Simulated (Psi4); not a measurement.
Single-point calculation, with input and output: C$_{2}$H$_{6}$B

C$_{2}$H$_{6}$B, multiplicity 2, SMILES [CH2]BC, computed with M06-2X/def2-TZVPPD, UKS (Psi4 1.11).

The geometry comes from this level: PBE0-D4/def2-TZVP.

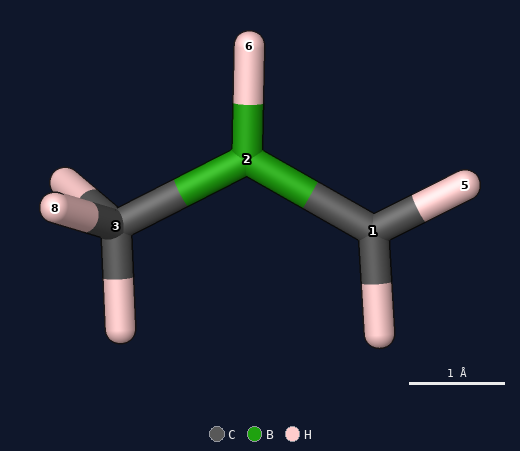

*The input geometry (stick view, seen at a tilt; atoms are numbered from 1 in the order of the input).*

Bond lengths as drawn: B–C 1.53 to 1.56 Å, B–H 1.20 Å and C–H 1.09 to 1.10 Å.

**The input (job.inp)**
```
memory 1600 mb

molecule system {
  0 2
  C     -0.840100     0.743300    -1.023500
  B      0.191800     0.540800     0.089100
  C      0.525000    -0.860100     0.691800
  H     -1.406600    -0.078400    -1.457800
  H     -1.074500     1.714900    -1.450600
  H      0.769100     1.506600     0.513000
  H     -0.036500    -1.695300     0.267500
  H      1.596100    -1.069200     0.576400
  H      0.364200    -0.849200     1.777100
  symmetry c1
}

set {
  basis                def2-TZVPPD
  reference            uks
  puream               true
  scf_type             df
  dft_radial_points    99
  dft_spherical_points 590
  maxiter              100
}

energy_value = energy('m06-2x')
print_variables()
```

Machine: 1 thread of Intel Xeon @ 2.90GHz (Ice Lake), 16 GiB of memory available, shared host.

Launched with:
```bash
psi4 -i job.inp -o job.out -n 1
```

**Output**
```
Psi4 1.11 release

   => Loading Basis Set <=

    Name: DEF2-TZVPPD
    Role: ORBITAL
    Keyword: BASIS

         ---------------------------------------------------------
                                   SCF
                              UKS Reference
                        1 Threads,   1525 MiB Core
         ---------------------------------------------------------

  ==> Geometry <==

    Molecular point group: c1
    Full point group: C1

    Geometry (in Angstrom), charge = 0, multiplicity = 2:

       Center              X                  Y                   Z               Mass
    ------------   -----------------  -----------------  -----------------  -----------------
         C           -0.804632618221     0.643974091596    -0.955980312006    12.000000000000
         B            0.227267381779     0.441474091596     0.156619687994    11.009305360000
         C            0.560467381779    -0.959425908404     0.759319687994    12.000000000000
         H           -1.371132618221    -0.177725908404    -1.390280312006     1.007825032230
         H           -1.039032618221     1.615574091596    -1.383080312006     1.007825032230
         H            0.804567381779     1.407274091596     0.580519687994     1.007825032230
         H           -0.001032618221    -1.794625908404     0.335019687994     1.007825032230
         H            1.631567381779    -1.168525908404     0.643919687994     1.007825032230
         H            0.399667381779    -0.948525908404     1.844619687994     1.007825032230

  Running in c1 symmetry.

  Rotational constants: A =      1.38449  B =      0.26924  C =      0.23493 [cm^-1]
  Rotational constants: A =  41506.02468  B =   8071.54771  C =   7042.90203 [MHz]
  Nuclear repulsion =   60.660846416013079

  Charge       = 0
  Multiplicity = 2
  Electrons    = 23
  Nalpha       = 12
  Nbeta        = 11

  ==> Algorithm <==

  SCF Algorithm Type is DF.
  DIIS enabled.
  MOM disabled.
  Fractional occupation disabled.
  Guess Type is SAD.
  Energy threshold   = 1.00e-06
  Density threshold  = 1.00e-06
  Integral threshold = 1.00e-12

  ==> Primary Basis <==

  Basis Set: DEF2-TZVPPD
    Blend: DEF2-TZVPPD
    Number of shells: 81
    Number of basis functions: 213
    Number of Cartesian functions: 237
    Spherical Harmonics?: true
    Max angular momentum: 3

  ==> DFT Potential <==

   => LibXC <=

    Version 7.1.2

   => Composite Functional: M06-2X <=

    Deriv               =              1
    GGA                 =           TRUE
    Meta                =           TRUE

    Exchange Hybrid     =           TRUE
    MP2 Hybrid          =          FALSE

   => Exchange Functionals <=

    1.0000   XC_HYB_MGGA_X_M06_2X

   => Exact (HF) Exchange <=

    0.5400               HF

   => Correlation Functionals <=

    1.0000   XC_MGGA_C_M06_2X

   => LibXC Density Thresholds  <==

    XC_MGGA_C_M06_2X:  1.00E-12
    XC_HYB_MGGA_X_M06_2X:  1.00E-15

   => Molecular Quadrature <=

    Radial Scheme          =       TREUTLER
    Pruning Scheme         =           NONE
    Nuclear Scheme         =       TREUTLER

    Blocking Scheme        =         OCTREE
    BS radius alpha        =              1
    Pruning alpha          =              1
    Radial Points          =             99
    Spherical Points       =            590
    Total Points           =         502222
    Total Blocks           =           3592
    Max Points             =            256
    Max Functions          =            212
    Weights Tolerance      =       1.00E-15

   => Loading Basis Set <=

    Name: (DEF2-TZVPPD AUX)
    Role: JKFIT
    Keyword: DF_BASIS_SCF

  ==> Integral Setup <==

  DFHelper Memory: AOs need 0.121 GiB; user supplied 0.121 GiB.
  SCF_SUBTYPE=INCORE selected. In-core MEM_DF algorithm will be used.
  Using in-core AOs.

  ==> MemDFJK: Density-Fitted J/K Matrices <==

    J tasked:                   Yes
    K tasked:                   Yes
    wK tasked:                   No
    Memory [MiB]:               124
    Algorithm:                 Core
    Schwarz Cutoff:           1E-12
    Mask sparsity (%):       1.4107
    Fitting Condition:        1E-10

   => Auxiliary Basis Set <=

  Basis Set: (DEF2-TZVPPD AUX)
    Blend: DEF2-UNIVERSAL-JKFIT
    Number of shells: 111
    Number of basis functions: 333
    Number of Cartesian functions: 387
    Spherical Harmonics?: true
    Max angular momentum: 4

  Cached 14.3% of DFT collocation blocks in 0.930 [GiB].

  Minimum eigenvalue in the overlap matrix is 3.0822673373E-05.
  Reciprocal condition number of the overlap matrix is 2.5792299715E-06.
    Using symmetric orthogonalization.

  ==> Pre-Iterations <==

  SCF Guess: Superposition of Atomic Densities via on-the-fly atomic UHF (no occupation information).

   -------------------------
    Irrep   Nso     Nmo
   -------------------------
     A        213     213
   -------------------------
    Total     213     213
   -------------------------

  ==> Iterations <==

                           Total Energy        Delta E     RMS |[F,P]|

   @DF-UKS iter SAD:  -103.73163813696273   -1.03732e+02   0.00000e+00
   @DF-UKS iter   1:  -104.32042852623142   -5.88790e-01   3.42844e-03 ADIIS/DIIS
   @DF-UKS iter   2:  -104.40613744493467   -8.57089e-02   2.74831e-03 ADIIS/DIIS
   @DF-UKS iter   3:  -104.59267062517104   -1.86533e-01   2.02005e-04 ADIIS/DIIS
   @DF-UKS iter   4:  -104.59368753204555   -1.01691e-03   8.06306e-05 DIIS
   @DF-UKS iter   5:  -104.59385161485865   -1.64083e-04   1.98774e-05 DIIS
   @DF-UKS iter   6:  -104.59386776927632   -1.61544e-05   6.66108e-06 DIIS
   @DF-UKS iter   7:  -104.59386994740986   -2.17813e-06   2.16147e-06 DIIS
   @DF-UKS iter   8:  -104.59387028469216   -3.37282e-07   8.28938e-07 DIIS
  Energy and wave function converged.

  ==> Post-Iterations <==

   Electrons on quadrature grid:
      Nalpha   =   12.0000003155 ; deviation = 3.155e-07
      Nbeta    =   11.0000002832 ; deviation = 2.832e-07
      Ntotal   =   23.0000005987 ; deviation = 5.987e-07

   @Spin Contamination Metric:   3.445518118E-03
   @S^2 Expected:                7.500000000E-01
   @S^2 Observed:                7.534455181E-01
   @S   Expected:                5.000000000E-01
   @S   Observed:                5.000000000E-01

    Orbital Energies [Eh]
    ---------------------

    Alpha Occupied:

       1A    -10.553704     2A    -10.501712     3A     -7.028187
       4A     -0.803090     5A     -0.764814     6A     -0.544217
       7A     -0.507778     8A     -0.465213     9A     -0.456722
      10A     -0.395056    11A     -0.370441    12A     -0.316158

    Alpha Virtual:

      13A      0.010711    14A      0.037295    15A      0.037695
      16A      0.045439    17A      0.087100    18A      0.091854
      19A      0.094206    20A      0.096816    21A      0.108941
      22A      0.128668    23A      0.136854    24A      0.139608
      25A      0.159926    26A      0.181438    27A      0.193955
      28A      0.200908    29A      0.204093    30A      0.206486
      31A      0.236444    32A      0.246734    33A      0.248006
      34A      0.252914    35A      0.278799    36A      0.279507
      37A      0.282139    38A      0.284924    39A      0.289911
      40A      0.305565    41A      0.330933    42A      0.331309
      43A      0.335613    44A      0.344737    45A      0.350680
      46A      0.373786    47A      0.378991    48A      0.383558
      49A      0.388869    50A      0.400801    51A      0.409943
      52A      0.416364    53A      0.421548    54A      0.441537
      55A      0.450690    56A      0.454091    57A      0.455054
      58A      0.467200    59A      0.482854    60A      0.504744
      61A      0.510352    62A      0.511589    63A      0.549891
      64A      0.561204    65A      0.569795    66A      0.598728
      67A      0.641512    68A      0.678768    69A      0.685977
      70A      0.711723    71A      0.712842    72A      0.735280
      73A      0.737431    74A      0.760180    75A      0.781548
      76A      0.794453    77A      0.813496    78A      0.870292
      79A      0.882547    80A      0.915899    81A      0.942590
      82A      0.944257    83A      1.020440    84A      1.037397
      85A      1.072059    86A      1.072418    87A      1.104554
      88A      1.125539    89A      1.130390    90A      1.151731
      91A      1.157830    92A      1.190937    93A      1.197380
      94A      1.227805    95A      1.237146    96A      1.262663
      97A      1.297573    98A      1.329344    99A      1.356612
     100A      1.410979   101A      1.415378   102A      1.475127
     103A      1.486568   104A      1.519596   105A      1.567373
     106A      1.605334   107A      1.621608   108A      1.633267
     109A      1.658036   110A      1.664693   111A      1.714567
     112A      1.722124   113A      1.790157   114A      1.824977
     115A      1.869802   116A      1.932186   117A      1.944249
     118A      1.990727   119A      2.027923   120A      2.061816
     121A      2.090053   122A      2.091255   123A      2.136886
     124A      2.178118   125A      2.344536   126A      2.406012
     127A      2.457098   128A      2.519256   129A      2.533834
     130A      2.560218   131A      2.581502   132A      2.625959
     133A      2.713947   134A      2.742942   135A      2.762588
     136A      2.811347   137A      2.818819   138A      2.882918
     139A      2.883825   140A      2.921010   141A      3.042858
     142A      3.056539   143A      3.087136   144A      3.092044
     145A      3.119650   146A      3.175423   147A      3.179032
     148A      3.233471   149A      3.249945   150A      3.269141
     151A      3.284585   152A      3.355381   153A      3.359510
     154A      3.369123   155A      3.446335   156A      3.488621
     157A      3.493696   158A      3.501697   159A      3.523504
     160A      3.573973   161A      3.611774   162A      3.628652
     163A      3.629058   164A      3.675940   165A      3.698259
     166A      3.709437   167A      3.730496   168A      3.814671
     169A      3.844590   170A      3.862777   171A      3.874983
     172A      3.961060   173A      3.980333   174A      3.995004
     175A      4.010992   176A      4.034346   177A      4.070829
     178A      4.078015   179A      4.115130   180A      4.143227
     181A      4.150531   182A      4.194348   183A      4.272188
     184A      4.295553   185A      4.300537   186A      4.371936
     187A      4.412296   188A      4.512463   189A      4.587284
     190A      4.589950   191A      4.698584   192A      4.754756
     193A      4.775595   194A      4.835477   195A      4.876865
     196A      4.931377   197A      4.991430   198A      5.037601
     199A      5.153313   200A      5.162429   201A      5.211372
     202A      5.264048   203A      5.331048   204A      5.331844
     205A      5.374711   206A      5.391203   207A      5.432773
     208A      5.620532   209A      5.651109   210A      5.718234
     211A     15.657657   212A     23.391297   213A     23.702676

    Beta Occupied:

       1A    -10.549015     2A    -10.501812     3A     -7.028501
       4A     -0.788963     5A     -0.736335     6A     -0.533845
       7A     -0.496977     8A     -0.461357     9A     -0.451765
      10A     -0.387913    11A     -0.369593

    Beta Virtual:

      12A     -0.093853    13A      0.006290    14A      0.034851
      15A      0.044046    16A      0.060900    17A      0.080672
      18A      0.086884    19A      0.087191    20A      0.092365
      21A      0.103475    22A      0.122386    23A      0.134553
      24A      0.140098    25A      0.147736    26A      0.161292
      27A      0.183906    28A      0.191954    29A      0.203618
      30A      0.205987    31A      0.225618    32A      0.233347
      33A      0.246034    34A      0.254819    35A      0.259573
      36A      0.270856    37A      0.283465    38A      0.286247
      39A      0.293356    40A      0.302544    41A      0.312345
      42A      0.321566    43A      0.328774    44A      0.337217
      45A      0.339247    46A      0.355951    47A      0.369959
      48A      0.379089    49A      0.382030    50A      0.393230
      51A      0.396927    52A      0.409719    53A      0.415643
      54A      0.426098    55A      0.439467    56A      0.439847
      57A      0.448568    58A      0.462311    59A      0.470058
      60A      0.481084    61A      0.494714    62A      0.507042
      63A      0.544091    64A      0.547389    65A      0.559834
      66A      0.582694    67A      0.616455    68A      0.672259
      69A      0.678895    70A      0.706112    71A      0.714350
      72A      0.723954    73A      0.734722    74A      0.764961
      75A      0.777313    76A      0.790560    77A      0.809267
      78A      0.854570    79A      0.876112    80A      0.914070
      81A      0.930174    82A      0.945205    83A      1.020312
      84A      1.021768    85A      1.072151    86A      1.072652
      87A      1.096959    88A      1.124186    89A      1.130362
      90A      1.140031    91A      1.149115    92A      1.184498
      93A      1.198490    94A      1.226780    95A      1.238435
      96A      1.261194    97A      1.298562    98A      1.326846
      99A      1.353807   100A      1.401859   101A      1.415878
     102A      1.471960   103A      1.484076   104A      1.512614
     105A      1.566085   106A      1.607849   107A      1.621486
     108A      1.632751   109A      1.657551   110A      1.660338
     111A      1.718505   112A      1.763258   113A      1.791721
     114A      1.849133   115A      1.868433   116A      1.936682
     117A      1.955574   118A      2.005637   119A      2.045939
     120A      2.085894   121A      2.099123   122A      2.103065
     123A      2.144465   124A      2.186607   125A      2.360764
     126A      2.424931   127A      2.466077   128A      2.537082
     129A      2.547266   130A      2.570542   131A      2.593950
     132A      2.628485   133A      2.720459   134A      2.742341
     135A      2.762914   136A      2.809479   137A      2.866013
     138A      2.887788   139A      2.918188   140A      2.925390
     141A      3.051517   142A      3.094184   143A      3.099616
     144A      3.103330   145A      3.129924   146A      3.193716
     147A      3.223773   148A      3.251341   149A      3.284226
     150A      3.293914   151A      3.301917   152A      3.366774
     153A      3.371025   154A      3.393106   155A      3.478531
     156A      3.498248   157A      3.504082   158A      3.521387
     159A      3.531205   160A      3.608077   161A      3.628764
     162A      3.634373   163A      3.641225   164A      3.692221
     165A      3.702709   166A      3.728753   167A      3.748340
     168A      3.819657   169A      3.861820   170A      3.872654
     171A      3.886237   172A      3.987109   173A      3.989557
     174A      4.001384   175A      4.016277   176A      4.039138
     177A      4.073931   178A      4.090647   179A      4.123004
     180A      4.150668   181A      4.153111   182A      4.199359
     183A      4.272636   184A      4.297813   185A      4.301859
     186A      4.384125   187A      4.414393   188A      4.520228
     189A      4.596725   190A      4.597545   191A      4.734299
     192A      4.765868   193A      4.781639   194A      4.851032
     195A      4.932642   196A      4.949092   197A      5.008220
     198A      5.043301   199A      5.156056   200A      5.164706
     201A      5.211803   202A      5.275535   203A      5.332491
     204A      5.357515   205A      5.396393   206A      5.439189
     207A      5.490616   208A      5.617633   209A      5.655197
     210A      5.770609   211A     15.665635   212A     23.410478
     213A     23.702538

    Final Occupation by Irrep:
              A
    DOCC [    11 ]
    SOCC [     1 ]
    NA   [    12 ]
    NB   [    11 ]

  @DF-UKS Final Energy:  -104.59387028469216

   => Energetics <=

    Nuclear Repulsion Energy =             60.6608464160130794
    One-Electron Energy =                -258.7465598837578682
    Two-Electron Energy =                 101.7168253708328507
    DFT Exchange-Correlation Energy =      -8.2249821877802152
    Empirical Dispersion Energy =           0.0000000000000000
    VV10 Nonlocal Energy =                  0.0000000000000000
    Total Energy =                       -104.5938702846921586

  UHF NO Occupations:
  HONO-2 :   10  A 1.9995073
  HONO-1 :   11  A 1.9992208
  HONO-0 :   12  A 1.0000000
  LUNO+0 :   13  A 0.0007792
  LUNO+1 :   14  A 0.0004927
  LUNO+2 :   15  A 0.0002278
  LUNO+3 :   16  A 0.0001067

Computation Completed

Properties will be evaluated at   0.000000,   0.000000,   0.000000 [a0]

Properties computed using the SCF density matrix

 Multipole Moments:

 ------------------------------------------------------------------------------------
     Multipole            Electronic (a.u.)      Nuclear  (a.u.)        Total (a.u.)
 ------------------------------------------------------------------------------------

 L = 1.  Multiply by 2.5417464519 to convert [e a0] to [Debye]
 Dipole X            :         -0.3936179            0.1813188           -0.2122991
 Dipole Y            :          1.3342631           -1.4208773           -0.0866142
 Dipole Z            :         -0.6482025            0.4419178           -0.2062847
 Magnitude           :                                                    0.3084255

 ------------------------------------------------------------------------------------

	total time  =        318 seconds =       5.30 minutes

  Variable Map:
  ----------------------------------------------------------------------------
  "CURRENT ENERGY"              =>    -104.593870284692
  "CURRENT REFERENCE ENERGY"    =>    -104.593870284692
  "DD SOLVATION ENERGY"         =>       0.000000000000
  "DFT FUNCTIONAL TOTAL ENERGY" =>    -104.593870284692
  "DFT TOTAL ENERGY"            =>    -104.593870284692
  "DFT VV10 ENERGY"             =>       0.000000000000
  "DFT XC ENERGY"               =>      -8.224982187780
  "GRID ELECTRONS ALPHA"        =>      12.000000315508
  "GRID ELECTRONS BETA"         =>      11.000000283229
  "GRID ELECTRONS TOTAL"        =>      23.000000598737
  "NUCLEAR REPULSION ENERGY"    =>      60.660846416013
  "ONE-ELECTRON ENERGY"         =>    -258.746559883758
  "PCM POLARIZATION ENERGY"     =>       0.000000000000
  "PE ENERGY"                   =>       0.000000000000
  "SCF ITERATION ENERGY"        =>    -104.593870284692
  "SCF ITERATIONS"              =>       8.000000000000
  "SCF TOTAL ENERGY"            =>    -104.593870284692
  "TWO-ELECTRON ENERGY"         =>     101.716825370833
  "XC GRID RADIAL POINTS"       =>      99.000000000000
  "XC GRID SPHERICAL POINTS"    =>     590.000000000000
  "XC GRID TOTAL POINTS"        =>  502222.000000000000

  Array Variable Map:
  ----------------------------------------------------------------------------
  "CURRENT DIPOLE"              =>      -0.212299059481 ... -0.206284697137 1 by 3
  "SCF DIPOLE"                  =>      -0.212299059481 ... -0.206284697137 1 by 3
  "SCF TOTAL ENERGIES"          =>    -103.731638136963 ... -104.593870284692 1 by 9

    Psi4 run time: 0:05:18.50
```

**Summary**

| quantity | value |
| --- | --- |
| outcome | converged |
| total energy | −104.593870 hartree |
| basis functions | 213 |
| ⟨S²⟩ | 0.753 |
| dipole moment | 0.78 D |
| wall time | 5.3 min |
| peak memory | 1.3 GiB |
